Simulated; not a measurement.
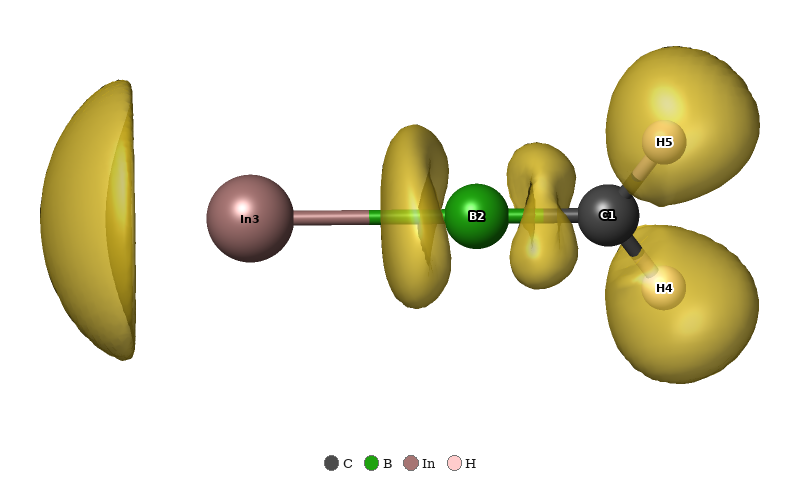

The picture shows: CH₂BIn (SMILES C=[B][In]). Isosurface of the ELF at 0.85 (yellow), seen at a tilt. Core shells and regions of very low density are left out.

Geometry: PBE-D3(BJ)/def2-SVP; core potentials replace the inner electrons of In.

All numbers below come from an electronic-structure code, isolated molecule in a Gaussian basis; Kohn-Sham density functional theory, functional PBE0.

```xyz
5

C     1.3211   -0.0684   -0.4599
B    -0.0068    0.0555    0.0060
In   -2.2926    0.2622    0.8061
H     1.6137   -0.7903   -1.2442
H     2.1523    0.5479   -0.0712
```

**Describe the localisation domains.**

At this value the surface marks out one region between bonded B–C atoms (shared pairs), two regions around hydrogen nuclei, one lobe of the valence shell of B pointing towards In (polar bonds) and one lobe on In, pointing away from the bonds (lone pairs).

Values along some short contacts:
C–B (1.41 Å): the ELF peaks at about 0.95 between the atoms; a covalent bond. In–B (2.43 Å): the ELF peaks at about 1 in the valence shell of B, 0.8 Å from its nucleus, and drops to about 0.20 between the two atoms.

The run behind this (5 atoms in its input) needed 2.7 s of wall time on one thread of Intel Xeon 6975P-C (Granite Rapids). Launch command: `dft run input.yaml --threads 1 --pin off --max-ram 2610MiB --events-out events.jsonl --progress --plain --runs-dir runs`. The host was shared, so the time is rough. The program was a development build.
